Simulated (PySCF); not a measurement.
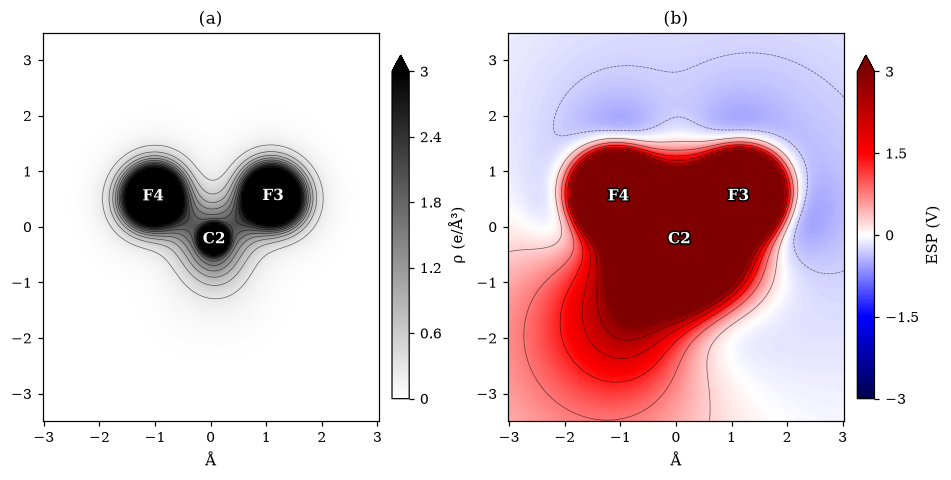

Figure. CHF$_{3}$O (SMILES OC(F)(F)F). (a) total electron density; (b) electrostatic potential on the plane of atoms F3, C2 and F4.

Geometry: PBE0-D3(BJ)/def2-SVP.

These are results of PBE0/pcSseg-1, SCF density, in a benzene solvent model, non-relativistic in PySCF, not measurements.

```xyz
6

O     0.2213   -0.9210   -0.5381
C    -0.0352    0.2967   -0.0470
F     0.0063    1.1680   -1.0341
F     0.8541    0.6619    0.8820
F    -1.2396    0.3642    0.5313
H     0.2063   -1.5618    0.1839
```

Question: Read the bonding off the picture.

Answer: The plane passes through C and F nuclei.
C–F (1.32 Å): ρ is about 2.5 e/Å³ halfway.
Outside the dense part of the molecule the potential is most negative (−0.5 V) near F3.

Run time: the PBE0/pcSseg-1 NMR shielding run behind this (6 atoms in its input) needed 5.3 s (wall time) on one thread of Arm Neoverse V2, with a peak memory of 0.44 GiB. The host was shared with other jobs, which can slow a run.
